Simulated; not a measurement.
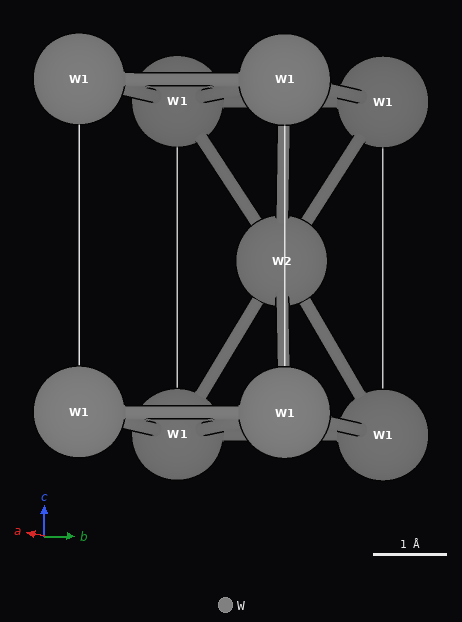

*The structure (ball-and-stick view of the cell of the calculation, seen at an oblique angle; atoms are numbered from 1 in the order of the input).*

Near neighbours in the crystal (not all of them lie inside the picture): W has 12 W at 2.82 Å.

# Run report: W, single-point calculation

System: W (P6₃/mmc, 2 atoms in the cell).
Method: DFT PBE, scalar-relativistic, plane waves, PAW, no spin polarisation.

The structure was built on a prototype by a generator; it need not be a known phase. Figures and captions count atoms from 1; the log counts them from 0 in places.

## Input
```yaml
crystal:
  lattice:
    - [2.819418, 0.0, 0.0]
    - [-1.409709, 2.441688, 0.0]
    - [0.0, 0.0, 4.604091]
  atoms:
    - { symbol: W, position: [0.0, 0.0, 0.0] }
    - { symbol: W, position: [0.33333333, 0.66666667, 0.5] }
basis:
  ecutwfc: 420
kpoints:
  mp_grid: { grid: [6, 6, 4] }
hamiltonian:
  xc: pbe
scf:
  occupations: { method: gaussian, width: 0.1 }
output:
  forces: true
  stress: true
  eigenvalues: true
```

Command:
```bash
dft run input.yaml --threads 1 --pin off --max-ram 2560MiB --backend cpu --events-out ev --progress --plain --runs-dir out
```

## The program's output
```
Engine: dft, x86_64-unknown-linux-gnu
Pseudopotentials: kind: paw
Pseudopotential: W, paw, valence charge 14, recommended cutoff 420 eV (normal), W.paw
Functional definition: PBE
  parameter kappa = 0.804
  parameter beta = 0.06672455060314922
  exchange = pbe_x(kappa = kappa, mu = beta*pi^2/3)
  correlation = pbe_c(beta = beta)
Crystal: 2 atoms, lattice volume = 31.695 Å³
Basis set: ecut = 420 eV, 615 PW (Γ), exchange–correlation on 40×40×64 points (8 copies of the dense FFT grid, shifted against one another)
Bands: 18, of which v1, the nominal top of the filled ones, is band 14 counted from 1 (13 counted from 0)
Symmetry: 24 space group operations
Space group: P63/mmc (ITA 194), of the structure as read, at distance tolerance 3.2e-5 Å
k-points: 21 of 144
Non-local potential: W, projectors of the file, l = 0: 3, l = 1: 2, l = 2: 2, l = 3: 1
PAW form: soft (Blöchl's): semilocal exchange-correlation on the pseudo side does not see the compensation charge
PAW one-centre angular grid: W, 590 points (default); XC on 64 Gauss nodes
Initial density: superposition of atomic densities (neutral atoms: chi_scale 0, normalization atom), corrected by the library's trained network
Initial wavefunctions: pseudopotential atomic-orbital guess
Functional: x = pbe(κ = 0.804, μ = 0.2195149727645171), c = pbe(β = 0.06672455060314922)
SCF iter   1: F=—  HF=-20768.462183 eV  |F-HF|=—  |Δ(HF+E_count)|=         —  Δρ=7.77e-3  dr2=1.70e-2  ethr=1.77e-3  ⟨swp⟩=5.0  Hψ=1644  notcnv=0
preconditioner: auto → none  [metal: Δε(μ)=0.051 eV  Ē_g=5.402 eV  σ=0.100 eV  W_gap=0.28  n_scr=8 (ndim 8)  ℏωp=22.8 eV  f_vac=0.000  D(μ)=3.90/eV (n_scr^D=54)  sad-step TF]
SCF iter   2: F=—  HF=-20768.459486 eV  |F-HF|=—  |Δ(HF+E_count)|=   2.70e-3  Δρ=4.87e-3  dr2=7.17e-3  ethr=6.09e-5  ⟨swp⟩=1.1  Hψ=548  notcnv=0
SCF iter   3: F=—  HF=-20768.457311 eV  |F-HF|=—  |Δ(HF+E_count)|=   2.18e-3  Δρ=3.22e-4  dr2=2.25e-5  ethr=2.56e-5  ⟨swp⟩=2.1  Hψ=522  notcnv=0
SCF iter   4: F=—  HF=-20768.457290 eV  |F-HF|=—  |Δ(HF+E_count)|=   2.05e-5  Δρ=9.91e-5  dr2=2.12e-6  ethr=8.04e-8  ⟨swp⟩=2.1  Hψ=658  notcnv=0
iter 5 did not close the SCF: its close was put off for the readings that it lacked (scf_convergence_deferred on its scf_iter line)
SCF iter   5: F=-20768.457290 eV  HF=-20768.457290 eV  |F-HF|=2.31e-8  |Δ(HF+E_count)|=   2.46e-7  Δρ=1.57e-5  dr2=3.26e-8  ethr=7.57e-9  ⟨swp⟩=2.7  Hψ=630  notcnv=0
SCF iter   6: F=-20768.457290 eV  HF=-20768.457290 eV  |F-HF|=1.67e-10  |Δ(HF+E_count)|=   2.72e-8  Δρ=2.13e-6  dr2=3.97e-10  ethr=1.16e-10  ⟨swp⟩=2.0  Hψ=1241  notcnv=0
SCF 1 converged in 6 iterations: F = -20768.457290 eV  dr2 = 3.97e-10
  greatest PAW one-centre occupation: 1.000 electrons in one spin orbital (limit 2), on the W atom at site 1 (counted from 0), in its partial waves of l = 0
SCF converged after 6 iterations
Free energy (F): -20768.457290 eV
Harris-Foulkes:  -20768.457290 eV  (|F-HF|=1.67e-10)
Internal energy: -20768.437558 eV  (E = F + TS)
E sigma→0 (E₀):  -20768.447424 eV
Entropy (-TS):   -0.019732 eV (-9.866 meV/atom)
Fermi energy:    22.190472 eV
--- Per-component energies (eV) ---
  E_band       = -159.280076
  E_kinetic    = 902.198978
  E_local      = -1200.746212  (includes V_loc(G=0)·N_el)
  E_nonlocal   = 2.016085
  E_hartree    = 432.707338
  E_xc         = -534.164192
  E_vxc        = -477.995327  (∫ρ·V_xc dr)
  E_paw        = -17125.242239  (= ΣΔE_a)
  E_vpaw       = -250.168429  (= ΣTr[D̂ρ^β])
  E_aug_tail   = -0.000132  (compensation charges beyond the density's cutoff)
  E_ewald      = -3245.207185
  E_smearing   = -0.019732  (= −TS)
  E_closure    = 0.000000  (closes the sum)
  Σ components = -20768.457290   (vs F -20768.457290, Δ=0.00e0)
--- Forces (eV/Å), atoms counted from 1 ---
  atom   1  W     -0.00000000    -0.00000000     0.00000000
  atom   2  W     -0.00000000     0.00000000     0.00000000
  max |Σ_I F_I| component: 4.63e-18 eV/Å
--- Stress (GPa, compression-positive) ---
        7.855911       0.000000       0.000000
       -0.000000       7.855911       0.000000
        0.000000       0.000000      19.617852
  P = ⅓ Tr σ = 11.7766 GPa (117.766 kbar)
--- Band table (eV; the first three rows and the last of 21) ---
  k-point 0: bands = ["-51.3545", "-51.2292", "-16.2531", "-15.1602", "-15.1602", "-14.9884", "-14.9884", "-14.9582", "12.9922", "16.3439", "21.4890", "21.5936", "21.5936", "22.4382", "22.4382", "22.9312", "23.5445", "23.5445"]
  k-point 1: bands = ["-51.3363", "-51.2477", "-16.0753", "-15.1609", "-15.1352", "-15.1352", "-15.0137", "-15.0137", "13.6831", "16.2534", "21.0851", "21.4082", "21.4082", "21.6058", "22.0541", "22.0541", "24.3867", "24.3867"]
  k-point 2: bands = ["-51.2922", "-51.2922", "-15.6304", "-15.6304", "-15.0747", "-15.0747", "-15.0747", "-15.0747", "15.2745", "15.2745", "20.5932", "20.5932", "21.5084", "21.5084", "21.5084", "21.5084", "25.8558", "25.8558"]
  k-point 20: bands = ["-51.1979", "-51.1979", "-16.0115", "-16.0115", "-15.7683", "-15.7683", "-15.2023", "-15.2023", "18.5215", "18.5215", "19.1941", "19.1941", "20.8348", "20.8348", "23.1603", "23.1603", "26.6393", "26.6393"]
```

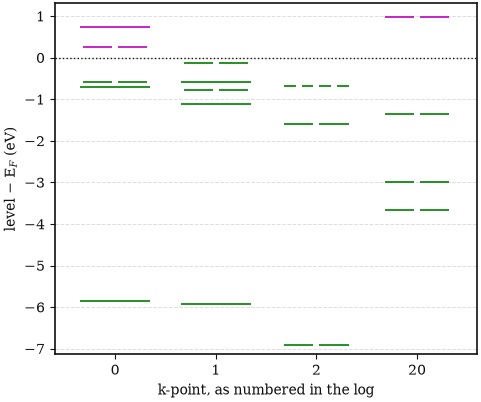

*Kohn–Sham levels near the Fermi level (dotted) at the few k-points that the log prints; levels within 0.02 eV of each other stand side by side.*

The system is metallic on the full mesh.

## Results in brief

```csv
quantity,value
outcome,converged
space group (tolerance 0.01 Å),P6₃/mmc (194)
electrons treated,28
free energy,−20768.4573 eV
Fermi energy,22.190 eV
gap on the k-point mesh,none (metallic)
pressure,11.78 GPa
largest force (length of the vector),under 0.001 eV/Å
hardware,"1 thread of AMD EPYC (Zen 3), 189 GiB of memory available, shared host"
wall time,1.9 s
peak memory,0.29 GiB
```

## Notes

Spin–orbit coupling is left out, which matters for W.
